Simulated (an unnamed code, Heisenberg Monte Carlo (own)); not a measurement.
# From J_ij to an ordering temperature, by hand: 1 ML Ni on Rh(001), 2 substrate layers

Given the computed couplings of 1 ML Ni on Rh(001), 2 substrate layers, work out by hand what they imply, and check the program's own numbers.

Main program and level: unnamed code; PBEsol; plane-wave spin-polarised DFT, collinear, PAW, exchange couplings from one run's states; PAW set soft_1.

In doubt: couplings from runs with rigid moments are approximate, which bears on exchange couplings and what follows from them.

## Step 1: Set-up

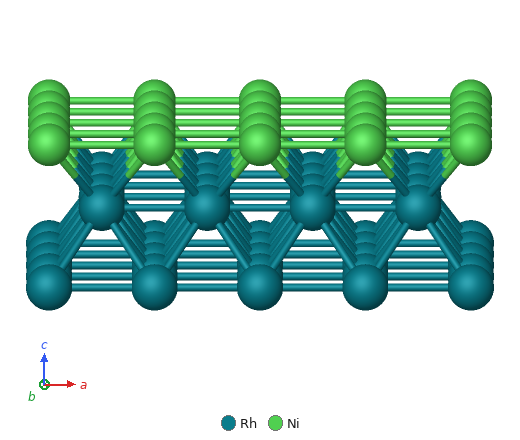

The starting structure, seen nearly edge on (rhodium blue, nickel green). 4×4×1 cells are drawn. Some periodic images of atoms are drawn too.

The cell holds 3 atoms: 2 Rh and 1 Ni. Its edges and angles: a = 2.684 Å, b = 2.684 Å, c = 17.649 Å, α = 90.0°, β = 90.0°, γ = 90.0°. pseudomorphic film on a typed substrate lattice, hard-sphere layer spacings, unrelaxed, 14 A of vacuum. Vacuum lies along c.

## Step 2: Given

The input, input.yaml:

```yaml
crystal:
  lattice:
    - [2.683965, 0.0, 0.0]
    - [0.0, 2.683965, 0.0]
    - [0.0, 0.0, 17.648507]
  atoms:
    - { symbol: Rh, position: [0.0, 0.0, 0.396634] }
    - { symbol: Rh, position: [0.5, 0.5, 0.50417] }
    - { symbol: Ni, position: [0.0, 0.0, 0.603366], spin: 0.6 }
magnetization:
  spin_polarized: true
kpoints:
  mp_grid: { grid: [12, 12, 1] }
  band_path:
    path: [[0.0, 0.0, 0.0], [0.0, 0.5, 0.0], [0.5, 0.5, 0.0], [0.0, 0.0, 0.0]]
    npoints: 11
hamiltonian:
  xc: pbesol
  pseudopotentials: { kind: paw, paw: { folder: soft_1 }, xc_functional: pbe }
scf:
  occupations: { method: fermi_dirac, width: 0.15 }
  lower_state_search: "off"
output:
  write_bands: true
  eigenstates:
    nscf_kmesh: { grid: [20, 20, 1] }
    top_band: c52
    exchange_couplings: { magnetic: [{ species: Ni }] }
checkpoint:
  read: ground.run
```

The run is started by

```bash
$ dft run input.yaml --threads 4 --pin off --max-ram 8192MiB --backend cpu --events-out ev --progress --plain --runs-dir out
```

Numbers of over 12 decimals in the logs are rounded to 6 here.

The log of the run:

```text
[...]
k-point 0 ↑: bands = [... 22 lower, 1.9238, 1.9238, 1.9524, 2.6559, 3.2012, 3.2988, 3.2988, 3.4649, ... 3 higher]
  k-point 1 ↑: bands = [... 22 lower, 1.7198, 1.8185, 2.0515, 2.5517, 2.8184, 3.3046, 3.4154, 3.5886, ... 3 higher]
  k-point 2 ↑: bands = [... 22 lower, 1.5360, 1.8804, 2.0419, 2.3589, 2.3782, 3.1362, 3.4421, 4.2251, ... 3 higher]
  k-point 27 ↓: bands = [... 22 lower, 3.0880, 3.1449, 3.1681, 4.1394, 4.4526, 7.2168, 7.2168, 10.8850, ... 3 higher]
[key lines of the parts left out:]
SCF converged after 3 iterations
Magnetization: 0.8052 μB (26.4026 up, 25.5974 down)
Free energy (F): -18480.149311 eV
Fermi energy:    2.927938 eV
```

The job ended after 1.9 min (4 threads of AMD EPYC 9R14 (Zen 4), shared host; peak memory 1.9 GiB; 7.5 min of CPU time).

This run about the ferromagnetic state, at constrained moments, gave the couplings below. The convention is E = −Σ J_ij e_i·e_j over ordered pairs of unit vectors, so every pair counts twice and J > 0 favours parallel moments. The Ni atoms that carry the moments see the same couplings, so one of them stands for all; s is +1 for neighbours whose moment is parallel in this state and −1 for opposed ones.

| distance (Å) | neighbours z | s | J (meV) |
| --- | --- | --- | --- |
| 2.68 | 4 | +1 | 3.53 |
| 3.80 | 4 | +1 | 0.143 |
| 5.37 | 4 | +1 | 0.144 |

Shells beyond 5.37 Å are left out: from this cut on the running sum stays, over the next shells, within 2.5 % of the sum out to 8.1 Å, so closeness to the program's value is partly built in; the exercise shows the formula.

## Step 3: The molecular field

In mean field each spin sees h = 2 J₀ m along its own direction, with J₀ = Σ z s J (the 2 comes from counting each pair twice). For classical unit spins m = coth x − 1/x with x = h/k_BT, which is x/3 for small x, so order sets in at k_BT = 2 J₀/3.

| distance (Å) | z × s × J | term (meV) | running J₀ (meV) | 2 J₀/3k_B (K) |
| --- | --- | --- | --- | --- |
| 2.68 | 4 × (+1) × (3.53) | 14.1 | 14.1 | 109 |
| 3.80 | 4 × (+1) × (0.143) | 0.572 | 14.7 | 114 |
| 5.37 | 4 × (+1) × (0.144) | 0.576 | 15.3 | 118 |

With k_B = 0.08617 meV/K: T = 2 × 15.27 / (3 × 0.08617) = 118 K. The program, summing all shells, gives 120 K.

## Step 4: Spin waves

A small precession e_i ∝ exp(iq·R_i) about the ferromagnet obeys ħω(q) = (2g/μ)[J(0) − J(q)], without damping, with g = 2, μ = 0.7976 the moment in Bohr magnetons that a rotation carries, and J(q) = Σ J cos(q·R). At the point M, q = (0.500, 0.500, 0.000) in fractions of the reciprocal vectors:

| distance (Å) | z | Σ cos(q·R) | (z − Σ cos) × J (meV) |
| --- | --- | --- | --- |
| 2.68 | 4 | -4.00 | 28.2 |
| 3.80 | 4 | 4.00 | 0 |
| 5.37 | 4 | 4.00 | 0 |

The sum is 28.2 meV, so ħω = 4 × 28.24 / 0.7976 = 142 meV. The program's branch has 142 meV there.

## Step 5: Results

* J₀ from the table: 15.3 meV
* mean-field temperature by hand: 118 K
* mean-field temperature of the program: 120 K
* magnon at M, by hand and by the program: 142 and 142 meV

**Reading.** The table gives J₀ = 15.3 meV and a mean-field temperature of 118 K, 1.9 % from the program's value. Summed by distance, the neighbours at 2.68 Å support the order most, with 14.1 meV.

To bear in mind: Isotropic couplings in fewer than three dimensions give no order above 0 K, so the mean-field number is a scale of the couplings and no transition. In sibling runs with other settings (the kind of rotation and strain; 1 of 7 at rigid moments) the mean-field temperature, where this order stays the lowest by its couplings, runs from 34.0 to 177 K. This exercise is set only for crystals whose listed pairs give the program's mean-field value within 4 %, so that agreement is no test of the method. Temperatures are for classical spins of fixed length. Moments collapsed or turned in other starts, so a Heisenberg model is a rough guide here. The program's own search for lower states was off in the run that this rests on.

[Logs and program files are shortened in this print: banners, set-up blocks, solver, clock and traceback lines can be left out without a mark of their own.]

[Logs are printed without paths, hosts, clocks, repeated set-up lines and the standing remarks that a program may print on its own settings, such as how far it seeks lower states.]

[Hosts, paths, dates, database ids (printed as entryN), source tags and the programs' standing remarks are cut or masked in the printed files.]

[Where a cell is said to come from a database of computed structures, the database is the Materials Project.]
